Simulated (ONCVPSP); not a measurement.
Input of ONCVPSP 4.0.1:

```
# ATOM AND REFERENCE CONFIGURATION
# atsym  z   nc   nv     iexc    psfile
  Ba 56.00    9    2  -116133      upf
#
#   n    l    f
    1    0    2.00
    2    0    2.00
    2    1    6.00
    3    0    2.00
    3    1    6.00
    3    2   10.00
    4    0    2.00
    4    1    6.00
    4    2   10.00
    5    0    2.00
    5    1    6.00
#
# PSEUDOPOTENTIAL AND OPTIMIZATION
# lmax
    2
#
#   l,   rc,      ep,       ncon, nbas, qcut
    0    2.50    0.00    4    7    4.60
    1    1.85    0.00    5    9    3.60
    2    2.05    0.24    3    7    4.00
#
# LOCAL POTENTIAL
# lloc, lpopt,  rc(5),   dvloc0
    4    5    1.70    1.00
#
# VANDERBILT-KLEINMAN-BYLANDER PROJECTORs
# l, nproj, debl
    0    2    2.30
    1    2    0.90
    2    2    2.70
#
# MODEL CORE CHARGE
# icmod, fcfact, rcfact
    3    5.25    1.75
#
# LOG DERIVATIVE ANALYSIS
# epsh1, epsh2, depsh
   -3.00    5.00    0.02
#
# OUTPUT GRID
# rlmax, drl
    6.00    0.01
#
# TEST CONFIGURATIONS
# ncnf
    4
# nvcnf
#   n    l    f
    3
    5    0    2.00
    5    1    6.00
    6    0    2.00
#
    3
    5    0    2.00
    5    1    6.00
    6    0    1.00
#
    3
    5    0    2.00
    5    1    6.00
    6    0    1.50
#
    3
    5    0    2.00
    5    1    6.00
    6    1    2.00
#
```

Launched with:
```bash
oncvpsp.x < Ba.dat > Ba.out
```

Functional and relativity: PBEsol, scalar-relativistic.

In the s channel the program set the typed energies aside and used -1.692, 0.050 Ha. In the p channel the program set the typed energies aside and used -1.137, 0.250 Ha. In the d channel the program set the typed energies aside and used 0.050, 2.750 Ha.

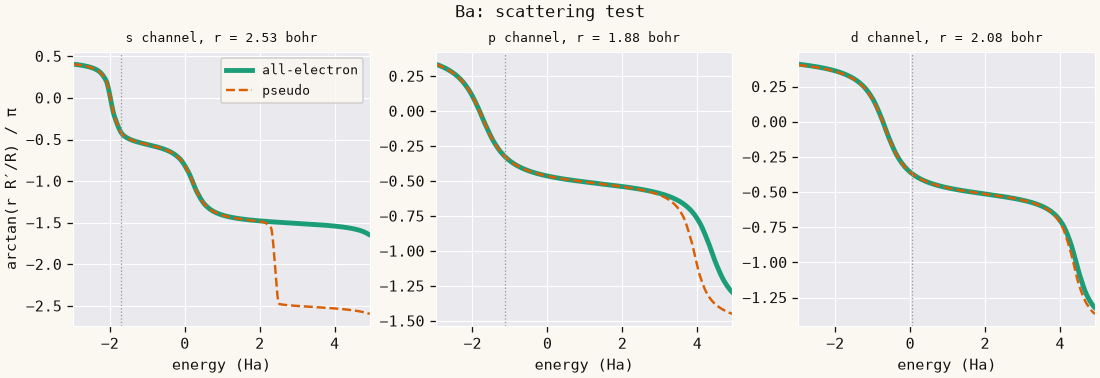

Unwrapped phase arctan(r R′/R) in units of π against energy, all-electron (solid) and pseudo (dashed); the pseudo phase is matched to the all-electron one at the reference energy. Here R(r) is the radial function. A near-vertical step is a level narrower than the spacing of the points behind the curves. The dotted line marks the reference energy of the channel.

Does the potential have spurious states?

Going away from the reference energies, the phases part by more than π/2 in: s at about 2.4 Ha (above its reference energy, pseudo phase lower, at the flagged ghost). Such a step is either a state that only one of the two atoms has or an ordinary level shifted in energy. The separate test gives: no bound ghost flagged; GHOST(+) flagged for s at 62.6 eV.

Give the range of good agreement (0.05 rad in phase) for each channel.

s: up to about 2.1 Ha; p: up to about 3.1 Ha; d: up to about 4.0 Ha.

Cost: the ONCVPSP run behind this took 3.5 s of wall time on one thread (processor not recorded).
